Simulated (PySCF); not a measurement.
## Electronic structure of C$_{3}$H$_{6}$FOSi (SMILES F/C=C/[CH]O[SiH3]) (doublet) in real space

Input file:

```
{"job": {"kind": "epr", "basis": "pcH-1"}, "charge": 0, "multiplicity": 2}
F     -3.725078     0.402939     0.565857
C     -2.586145     0.403627    -0.147976
C     -1.398345     0.095061     0.449191
C     -0.183221     0.072006    -0.203218
O      0.934430    -0.241661     0.454055
Si     2.503454    -0.362019     0.017214
H     -2.737237     0.662878    -1.182158
H     -1.408360    -0.147149     1.502569
H     -0.103568     0.305780    -1.256108
H      3.062106    -0.747664     1.300388
H      2.984656     0.924659    -0.491091
H      2.658506    -1.369143    -1.034750
```

Command:

```sh
OMP_NUM_THREADS=1 python probes_run.py task.json out
```

Geometry: GFN2-xTB.

All numbers below come from PySCF, UKS B3LYP, pcH-1 on C F H O Si, non-relativistic, mean-field spin-orbit, GIAO.

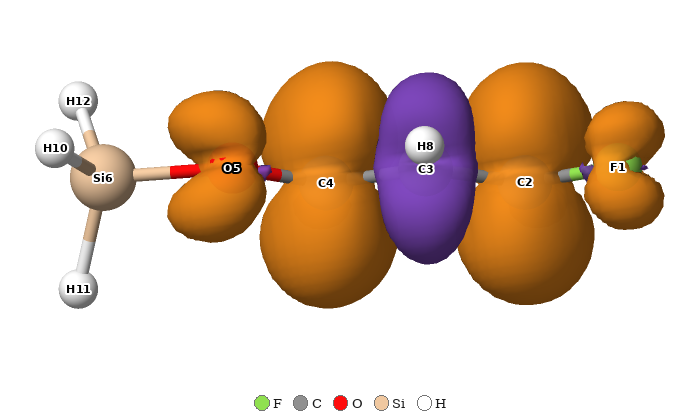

Figure 1. Isosurfaces of the spin density (α minus β) at +0.015 (orange) and −0.015 e/Å³ (purple), seen from one side.

**Describe the spin distribution.**

The unpaired spin (1 electron) lies mostly on C2 (about 0.4), C4 (about 0.4), O5 (about 0.1) and F1 (about 0.1), in electrons by Hirshfeld's partition.

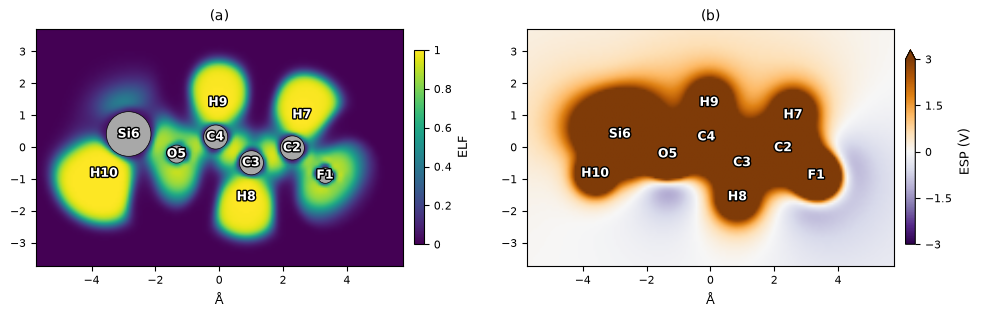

Figure 2. (a) electron localisation function; (b) molecular electrostatic potential on the plane of atoms C4, O5 and Si6. Grey discs cover the atomic cores in the ELF map.

**Interpret the plot.**

The plane passes through F, C, O, Si and H nuclei.
C–O (1.33 Å): the ELF peaks at about 0.90 between the atoms; a polar covalent bond.
C–F (1.34 Å): the ELF peaks at about 0.85 between the atoms: a polar covalent bond.
C–C (1.36 Å): the ELF peaks at about 0.95 between the atoms (a covalent bond).
Si–O (1.63 Å): the ELF peaks at about 0.85 between the atoms: a polar covalent bond.
C–H (1.08 Å): the ELF climbs to about 1 towards the hydrogen, as it does in any bond to H (a covalent bond by its length).
The ELF also peaks beside F1 and O5, away from the bonds: non-bonding electrons, paired or unpaired.
In this plane, outside the dense part of the molecule, the potential is most negative (−1.2 V) near O5.

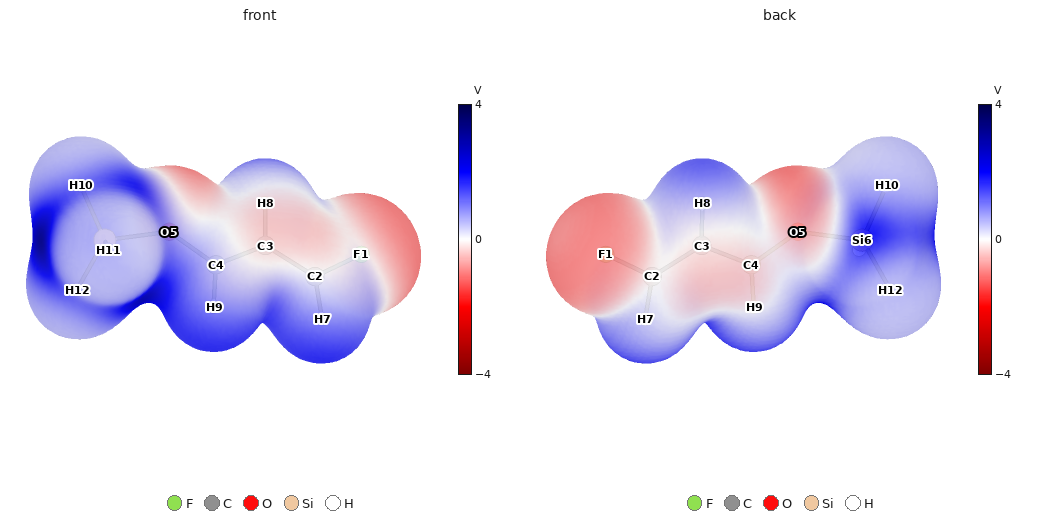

Figure 3. The molecular electrostatic potential painted on the density surface at 0.004 e/bohr³, seen from the front and from behind; the colour scale runs from red (negative) to blue (positive).

**Describe the electrostatic potential map.**

The most negative region (about −1.0 V) lies over F1 and O5, the most positive (about +2.9 V) over Si6.

Cost: the PySCF run behind this (12 atoms in its input) took 46 s on one thread of Arm Neoverse V1, with a peak memory of 0.81 GiB. The host was shared, so the time is rough.
